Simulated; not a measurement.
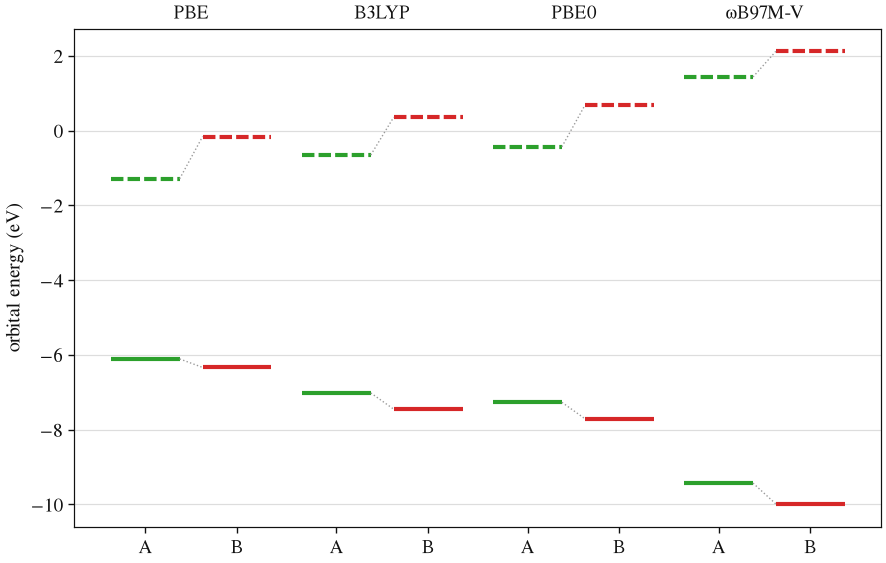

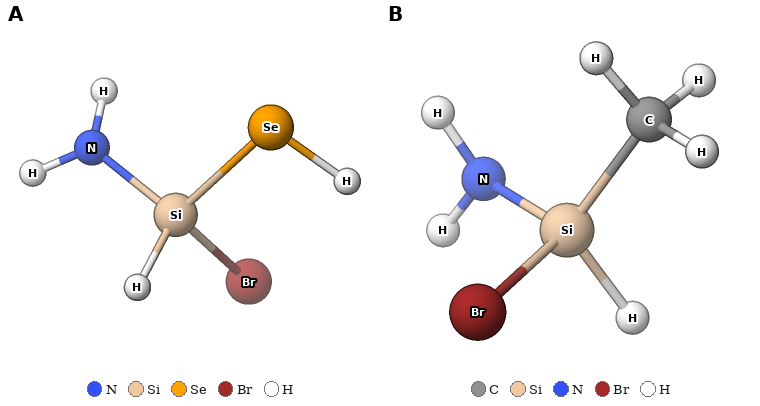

One change: A, SiNH₄SeBr (SMILES N[Si@H]([SeH])Br), becomes B, CH₆BrNSi (SMILES C[Si@H](N)Br). SeH on Si is replaced by CH₃. HOMO (solid) and LUMO (dashed) computed in def2-TZVPP at PBE0-D4/def2-TZVP geometries, both minima by their frequencies, gas phase. Empty levels above zero depend strongly on the basis.

What does the change do to HOMO and LUMO?

Answer. PBE: the HOMO falls by 0.23 eV, the LUMO rises by 1.13 eV, and the separation goes from 4.82 to 6.18 eV. B3LYP: the HOMO falls by 0.43 eV, the LUMO rises by 1.01 eV, and the separation goes from 6.36 to 7.81 eV. PBE0: the HOMO falls by 0.44 eV, the LUMO rises by 1.11 eV, and the separation goes from 6.83 to 8.38 eV. ωB97M-V: the HOMO falls by 0.56 eV, the LUMO rises by 0.69 eV, and the separation goes from 10.86 to 12.12 eV.

Do the functionals agree on the effect?

Answer. They agree on the direction for both levels; the HOMO shift lies between −0.56 and −0.23 eV and the LUMO shift between 0.69 and 1.13 eV, while the separations themselves differ by up to 6.0 eV between functionals.
